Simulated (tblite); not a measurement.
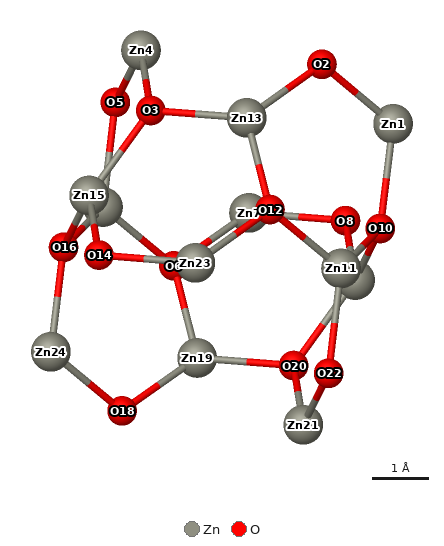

*The starting structure (ball-and-stick view, seen at a tilt; atoms are numbered from 1 in the order of the input). Sticks mark near contacts.*

Bond lengths as drawn: O–Zn 1.86 to 1.91 Å.

## Zn$_{12}$O$_{12}$: geometry relaxation

- system: Zn$_{12}$O$_{12}$ ((3,3) ZnO nanotube piece)
- method: GFN2-xTB geometry optimisation, gas phase (tblite 0.8.0)

### The input
```
{"job": {"kind": "relax", "xc": "GFN2-xTB", "basis": "xTB"}, "charge": 0, "multiplicity": 1}
Zn     1.367700     2.358600    -2.473400
O     -0.476500     2.686800    -2.478700
O     -2.556000     0.929900    -0.822900
Zn    -2.726300     0.004400    -2.478000
O     -2.088900    -1.753200    -2.468400
O      0.470000    -2.684700    -0.826500
Zn     1.362900    -2.358700    -2.475100
O      2.564600    -0.929500    -2.470300
Zn     2.728300    -0.002100    -0.824300
O      2.085100     1.751200    -0.822300
Zn     1.360700     2.359200     0.821800
O     -0.475800     2.682200     0.823900
Zn    -1.366200     2.361100    -0.818900
O     -2.559000     0.931600     2.469100
Zn    -2.727800     0.005100     0.824100
O     -2.089800    -1.751400     0.830200
Zn    -1.362400    -2.358500    -0.823000
O      0.472200    -2.687600     2.470800
Zn     1.362200    -2.358600     0.826400
O      2.564000    -0.931300     0.826600
Zn     2.723300     0.003800     2.473300
O      2.087000     1.753500     2.471600
Zn    -1.359400     2.365000     2.478400
Zn    -1.367000    -2.364700     2.470300
```

The first line tells a small driver script what to run in tblite; the rest is the geometry in Å.

Launch command:
```bash
OMP_NUM_THREADS=2 python <driver script> task.json out
```

### Output
```
step      E/eV     max force
  0   -1513.90023    1.769
  1   -1514.26838    1.617
  2   -1515.54186    1.394
  3   -1515.74523    0.709
  4   -1515.97062    0.495
  5   -1516.30373    0.643
  6   -1516.36249    0.551
  7   -1516.51364    0.247
  8   -1516.53141    0.254
  9   -1516.59428    0.301
 10   -1516.66763    0.425
 11   -1517.01546    0.987
 12   -1517.46190    1.547
 13   -1517.01993    0.965
 14   -1516.62710    0.395
 15   -1517.02309    0.957
 16   -1517.49384    1.503
 17   -1517.01247    0.942
 18   -1516.59410    0.429
 19   -1517.01430    0.934
 20   -1517.52409    1.484
 21   -1517.00638    0.928
 22   -1516.56984    0.455
 23   -1517.01016    0.922
 24   -1517.55804    1.472
 25   -1517.00516    0.917
 26   -1516.55347    0.466
 27   -1517.00959    0.912
 28   -1517.59179    1.464
 29   -1517.00595    0.907
 30   -1516.54092    0.473
 31   -1517.01023    0.902
 32   -1517.62326    1.458
 33   -1517.00726    0.897
 34   -1516.53041    0.475
 35   -1517.01115    0.892
 36   -1517.65195    1.453
 37   -1517.00861    0.887
 38   -1516.52118    0.475
 39   -1517.01212    0.883
 40   -1517.67806    1.449
 41   -1517.00990    0.878
 42   -1516.51285    0.473
 43   -1517.01311    0.875
 44   -1517.70198    1.445
 45   -1517.01114    0.871
 46   -1516.50970    0.469
 47   -1517.01379    0.867
 48   -1517.71603    1.438
 49   -1517.01628    0.868
 50   -1516.51920    0.457
 51   -1517.01857    0.865
 52   -1517.72248    1.430
 53   -1517.02105    0.867
 54   -1516.52822    0.446
 55   -1517.02305    0.864
 56   -1517.72722    1.422
 57   -1517.02541    0.865
 58   -1516.53648    0.435
 59   -1517.02701    0.864
 60   -1517.72979    1.417
 61   -1517.02922    0.865
 62   -1516.54408    0.425
 63   -1517.02920    0.865
 64   -1516.54407    0.425
 65   -1515.78985    0.881
 66   -1516.54636    0.410
 67   -1517.02186    0.833
 68   -1517.72225    1.374
 69   -1517.02641    0.828
 70   -1516.54307    0.393
 71   -1517.02796    0.826
 72   -1517.72205    1.369
 73   -1517.02975    0.828
 74   -1516.54906    0.398
 75   -1517.02963    0.829
 76   -1517.71794    1.373
 77   -1517.03095    0.832
 78   -1516.55396    0.404
 79   -1517.03086    0.834
 80   -1517.71456    1.374
 81   -1517.03215    0.836
 82   -1516.55860    0.407
 83   -1517.03223    0.836
 84   -1517.71166    1.370
 85   -1517.03339    0.836
 86   -1516.56300    0.402
 87   -1515.84322    0.806
 88   -1516.56367    0.402
 89   -1517.03701    0.845
 90   -1516.56295    0.407
 91   -1515.83770    0.819
 92   -1516.56421    0.406
 93   -1517.04080    0.844
 94   -1516.56523    0.405
 95   -1515.83919    0.820
 96   -1516.56658    0.403
 97   -1517.04418    0.841
 98   -1516.56788    0.402
 99   -1515.84222    0.817
100   -1516.56900    0.401
101   -1517.04679    0.839
102   -1516.57013    0.400
103   -1515.84487    0.815
104   -1516.57108    0.400
105   -1517.04892    0.837
106   -1516.57205    0.400
107   -1515.84692    0.816
108   -1516.57289    0.399
109   -1517.05083    0.836
110   -1516.57373    0.400
111   -1515.84848    0.818
112   -1516.57453    0.399
113   -1517.05265    0.835
114   -1516.57527    0.400
115   -1515.84964    0.819
116   -1516.57605    0.399
117   -1517.05447    0.835
118   -1516.57672    0.400
119   -1515.85050    0.821
120   -1516.57749    0.399
121   -1517.05627    0.834
122   -1516.57824    0.400
123   -1515.85194    0.822
124   -1516.57878    0.399
125   -1517.05719    0.832
126   -1516.57942    0.400
127   -1515.85366    0.822
128   -1516.58043    0.399
129   -1517.05987    0.829
130   -1517.74885    1.334
131   -1517.05933    0.826
132   -1516.57824    0.384
133   -1517.05988    0.822
134   -1517.75344    1.322
135   -1517.05943    0.822
136   -1516.57664    0.378
137   -1517.05950    0.821
138   -1517.75464    1.316
139   -1517.05888    0.823
140   -1516.57413    0.373
141   -1517.05926    0.821
142   -1517.75668    1.308
143   -1517.05822    0.824
144   -1516.56923    0.386
145   -1517.05884    0.822
146   -1517.75930    1.298
147   -1517.05728    0.825
148   -1516.56082    0.423
149   -1517.05842    0.822
150   -1517.76251    1.285
151   -1517.05592    0.826
152   -1516.54553    0.476
153   -1517.05792    0.822
154   -1517.76457    1.267
155   -1517.05374    0.827
156   -1516.51614    0.560
157   -1517.05716    0.820
158   -1517.75874    1.248
159   -1517.05838    0.837
160   -1516.49482    0.694
161   -1517.05186    0.816
162   -1517.65122    1.201
163   -1517.05933    0.844
164   -1516.47649    0.861
165   -1517.05233    0.827
166   -1517.55388    1.175
167   -1517.73702    1.676
168   -1517.46441    1.417
169   -1517.98658    2.017
170   -1517.88225    2.417
171   -1518.06738    2.207
172   -1518.02384    2.284
173   -1518.14466    2.080
174   -1518.23449    1.945
175   -1518.54203    1.634
176   -1519.04499    1.551
177   -1519.84928    1.509
178   -1520.03819    1.399
179   -1520.15261    1.373
180   -1520.24988    1.323
181   -1520.42411    1.229
182   -1520.61265    1.136
183   -1520.76345    1.076
184   -1520.91836    0.973
185   -1520.98634    0.902
186   -1521.11498    0.755
187   -1521.23972    0.808
188   -1521.36078    0.863
189   -1521.45824    0.681
190   -1521.51699    0.493
191   -1521.54470    0.434
192   -1521.57685    0.363
193   -1521.59482    0.381
194   -1521.60882    0.382
195   -1521.61901    0.363
196   -1521.63266    0.358
197   -1521.65097    0.333
198   -1521.67140    0.353
199   -1521.68918    0.323
200   -1521.70341    0.267
201   -1521.71364    0.225
202   -1521.71909    0.208
203   -1521.72129    0.203
204   -1521.72254    0.193
205   -1521.72389    0.171
206   -1521.72515    0.160
207   -1521.72587    0.159
208   -1521.72625    0.159
209   -1521.72657    0.158
210   -1521.72691    0.157
211   -1521.72720    0.159
212   -1521.72746    0.162
213   -1521.72775    0.161
214   -1521.72808    0.154
215   -1521.72836    0.149
216   -1521.72854    0.144
217   -1521.72866    0.140
218   -1521.72878    0.136
219   -1521.72889    0.136
220   -1521.72897    0.138
221   -1521.72905    0.139
222   -1521.72914    0.143
223   -1521.72927    0.149
224   -1521.72939    0.154
225   -1521.72949    0.155
226   -1521.72960    0.154
227   -1521.72975    0.152
228   -1521.72998    0.149
229   -1521.73024    0.154
230   -1521.73050    0.158
231   -1521.73081    0.159
232   -1521.73121    0.160
233   -1521.73167    0.165
234   -1521.73209    0.173
235   -1521.73244    0.180
236   -1521.73286    0.184
237   -1521.73354    0.189
238   -1521.73453    0.198
239   -1521.73562    0.212
240   -1521.73658    0.230
241   -1521.73775    0.253
242   -1521.74059    0.315
243   -1521.74457    0.472
244   -1521.75530    0.541
245   -1521.78584    0.699
246   -1521.84378    0.780
247   -1521.91721    0.963
248   -1521.97370    1.118
249   -1522.02302    1.081
250   -1522.30446    0.843
251   -1522.45514    0.865
252   -1522.66858    0.588
253   -1522.74646    0.416
254   -1522.81159    0.506
255   -1522.86249    0.518
256   -1522.90053    0.345
257   -1522.92629    0.284
258   -1522.93943    0.211
259   -1522.95323    0.188
260   -1522.96315    0.187
261   -1522.97235    0.229
262   -1522.98065    0.216
263   -1522.29005    1.288
264   -1522.98765    0.148
265   -1522.99037    0.131
266   -1522.99690    0.093
267   -1522.99845    0.098
268   -1523.00133    0.075
269   -1523.00266    0.074
270   -1523.00431    0.071
271   -1523.00553    0.059
272   -1523.00647    0.066
273   -1523.00717    0.060
274   -1523.00793    0.048
275   -1523.00871    0.057
276   -1523.00947    0.062
277   -1523.01022    0.060
278   -1523.01103    0.055
279   -1523.01187    0.053
280   -1523.01263    0.047
281   -1523.01325    0.045
282   -1523.01378    0.039
283   -1523.01422    0.035
284   -1523.01455    0.033
285   -1523.01484    0.031
286   -1523.01510    0.034
287   -1523.01539    0.032
288   -1523.01571    0.030
289   -1523.01612    0.034
290   -1523.01634    0.029
291   -1523.01660    0.026
292   -1523.01676    0.024
293   -1523.01690    0.023
294   -1523.01702    0.022
295   -1523.01715    0.020
296   -1523.01727    0.018
```

### Trajectory as extended XYZ (Å, eV, eV/Å), 4 of the 24 frames kept, from step=0 to step=296
```
24
Properties=species:S:1:pos:R:3:forces:R:3 step=0 energy=-1513.90023
Zn    1.3677    2.3586   -2.4734   -1.3820  -0.2910   1.0640
O    -0.4765    2.6868   -2.4787    0.6320  -0.3770   0.3550
O    -2.5560    0.9299   -0.8229   -0.1460   0.0800  -0.2960
Zn   -2.7263    0.0044   -2.4780    0.9390  -1.0210   1.0970
O    -2.0889   -1.7532   -2.4684   -0.0070   0.7310   0.2850
O     0.4700   -2.6847   -0.8265    0.0230  -0.1390  -0.2630
Zn    1.3629   -2.3587   -2.4751    0.4020   1.3030   1.0950
O     2.5646   -0.9295   -2.4703   -0.6210  -0.3610   0.2910
Zn    2.7283   -0.0021   -0.8243   -0.6900  -0.4100  -0.2410
O     2.0851    1.7512   -0.8223    0.1470   0.0510  -0.2810
Zn    1.3607    2.3592    0.8218    0.0290  -0.8050   0.2790
O    -0.4758    2.6822    0.8239    0.0230   0.1610   0.2930
Zn   -1.3662    2.3611   -0.8189    0.7420  -0.3610  -0.3260
O    -2.5590    0.9316    2.4691    0.6170   0.3780  -0.2780
Zn   -2.7278    0.0051    0.8241    0.6990   0.3830   0.2660
O    -2.0898   -1.7514    0.8302   -0.1410  -0.0500   0.2320
Zn   -1.3624   -2.3585   -0.8230   -0.0470   0.8120  -0.2400
O     0.4722   -2.6876    2.4708   -0.6160   0.3560  -0.3060
Zn    1.3622   -2.3586    0.8264   -0.7160   0.3750   0.2440
O     2.5640   -0.9313    0.8266    0.1140  -0.0870   0.2650
Zn    2.7233    0.0038    2.4733   -0.9160   0.9870  -1.0780
O     2.0870    1.7535    2.4716   -0.0150  -0.6900  -0.3080
Zn   -1.3594    2.3650    2.4784   -0.4160  -1.3240  -1.0910
Zn   -1.3670   -2.3647    2.4703    1.3460   0.3000  -1.0580
24
Properties=species:S:1:pos:R:3:forces:R:3 step=8 energy=-1516.53141
Zn    1.1548    2.2226   -2.1773    0.1060  -0.1830   0.0090
O    -0.5002    2.5834   -2.4119   -0.0490  -0.2490  -0.0120
O    -2.5214    1.0051   -0.7631   -0.0100  -0.0760  -0.0140
Zn   -2.5029   -0.1104   -2.1782    0.1040   0.1910   0.0180
O    -1.9884   -1.7247   -2.4101    0.2330   0.0860  -0.0260
O     0.3908   -2.6845   -0.7626    0.0590   0.0290  -0.0180
Zn    1.3488   -2.1108   -2.1755   -0.2110  -0.0020   0.0080
O     2.4888   -0.8575   -2.4097   -0.1920   0.1560  -0.0260
Zn    2.5376   -0.0757   -0.8117    0.2030   0.0170  -0.0500
O     2.1300    1.6819   -0.7635   -0.0520   0.0340  -0.0080
Zn    1.3319    2.1597    0.8119    0.0940   0.1820   0.0580
O    -0.3923    2.6889    0.7625   -0.0610  -0.0280   0.0210
Zn   -1.2037    2.2352   -0.8121   -0.1030   0.1760  -0.0720
O    -2.4869    0.8606    2.4117    0.1880  -0.1590   0.0220
Zn   -2.5353    0.0766    0.8141   -0.2030  -0.0190   0.0530
O    -2.1333   -1.6829    0.7644    0.0540  -0.0300   0.0090
Zn   -1.3339   -2.1567   -0.8122   -0.0940  -0.1830  -0.0520
O     0.4984   -2.5868    2.4085    0.0410   0.2420   0.0280
Zn    1.2026   -2.2334    0.8129    0.1150  -0.1680   0.0600
O     2.5231   -1.0044    0.7651    0.0050   0.0660   0.0090
Zn    2.5040    0.1138    2.1764   -0.1020  -0.1820  -0.0090
O     1.9848    1.7262    2.4108   -0.2370  -0.0860   0.0190
Zn   -1.3470    2.1136    2.1783    0.2180   0.0050  -0.0160
Zn   -1.1573   -2.2281    2.1759   -0.1050   0.1800  -0.0110
24
Properties=species:S:1:pos:R:3:forces:R:3 step=188 energy=-1521.36078
Zn    0.8451    1.3324   -1.4476   -0.4680   0.1430  -0.0390
O    -0.8678    1.5909   -2.2364    0.1190  -0.4240  -0.4780
O    -2.4657    1.3984    0.0400   -0.0700   0.1990  -0.3030
Zn   -1.5930    0.0660   -1.4420    0.1570  -0.8350  -0.1470
O    -0.9547   -1.5634   -2.3183    0.2840   0.1150   0.3820
O     0.0259   -2.8115    0.0446   -0.0360  -0.1570  -0.2920
Zn    0.7411   -1.4277   -1.4515    0.2690   0.4880  -0.2170
O     1.8164   -0.0539   -2.2701   -0.2520   0.1240   0.0220
Zn    3.1287    0.0591   -0.9642   -0.0220  -0.2320   0.0450
O     2.4144    1.4268    0.0486    0.2640  -0.0360  -0.3590
Zn    1.5086    2.7434    1.0020    0.1340  -0.0380  -0.2190
O    -0.0390    2.8150   -0.0391    0.2670   0.2010   0.4510
Zn   -1.6130    2.6758   -1.0102    0.0210   0.2530   0.3880
O    -1.8068    0.0440    2.2641    0.1960  -0.0980  -0.0330
Zn   -3.1400   -0.0691    0.9636    0.0770   0.2800  -0.0290
O    -2.4274   -1.4161   -0.0660   -0.1170  -0.0210   0.2810
Zn   -1.4951   -2.7715   -0.9684   -0.2670   0.3420  -0.1060
O     0.8539   -1.5823    2.2867    0.1380   0.2850  -0.0470
Zn    1.6354   -2.6619    0.9942   -0.2760  -0.1410  -0.0520
O     2.4546   -1.3947   -0.0354    0.1020  -0.1480   0.3270
Zn    1.5880   -0.0445    1.4617   -0.1570   0.4200   0.1120
O     0.9525    1.5477    2.2776   -0.3450  -0.1200   0.1200
Zn   -0.7496    1.4198    1.4412   -0.3960  -0.4020   0.0960
Zn   -0.8197   -1.3107    1.4295    0.3760  -0.1980   0.0980
24
Properties=species:S:1:pos:R:3:forces:R:3 step=296 energy=-1523.01727
Zn   -0.3534    1.7293   -2.1666    0.0030   0.0030  -0.0050
O    -1.8959    0.6496   -2.2135    0.0040  -0.0080  -0.0050
O    -2.8075    0.5028    0.9241    0.0020   0.0020  -0.0050
Zn   -1.5024   -1.0760   -2.0928   -0.0050  -0.0030  -0.0030
O     0.1896   -1.8675   -2.3270   -0.0050  -0.0070   0.0020
O     1.0396   -2.7273    0.7174    0.0160   0.0060   0.0060
Zn    1.4955   -0.6699   -2.2726    0.0090   0.0080   0.0090
O     1.3232    1.2019   -2.4105   -0.0010  -0.0010   0.0030
Zn    2.3209    1.3225   -0.8167    0.0040  -0.0060   0.0020
O     1.8885    2.2223    0.6498    0.0000  -0.0040   0.0030
Zn    0.0734    2.7210    0.6710    0.0050  -0.0010   0.0070
O    -1.0343    2.7163   -0.7134   -0.0020   0.0030   0.0010
Zn   -2.3593    1.3896   -0.5457   -0.0160  -0.0010   0.0000
O    -1.3167   -1.1954    2.3940    0.0060  -0.0030   0.0050
Zn   -2.3275   -1.3158    0.8111   -0.0030  -0.0040   0.0040
O    -1.8914   -2.2218   -0.6497   -0.0010   0.0010  -0.0030
Zn   -0.0726   -2.7156   -0.6635   -0.0100   0.0050  -0.0140
O     1.8933   -0.6503    2.2157   -0.0010   0.0090   0.0000
Zn    2.3643   -1.3942    0.5513   -0.0040   0.0040  -0.0110
O     2.7943   -0.4982   -0.9193   -0.0030  -0.0020   0.0030
Zn    1.4990    1.0768    2.0948    0.0100  -0.0120   0.0000
O    -0.1904    1.8752    2.3349    0.0030   0.0050  -0.0080
Zn   -1.4947    0.6752    2.2643   -0.0030  -0.0050   0.0040
Zn    0.3571   -1.7384    2.1675   -0.0070   0.0090   0.0050
```

### Results in brief

```csv
quantity,value
outcome,converged
total energy,−1523.0173 eV
HOMO,−14.51 eV
LUMO,−12.50 eV
point group,Th
dipole moment,0.02 D
hardware,"2 CPU threads, shared host"
wall time,7.8 s (CPU time 9.7 s)
peak memory,0.16 GiB
```

### Remarks

The bonding changed during the run.

Hardware used: 2 threads of Arm Neoverse V1. The machine was shared with other jobs.
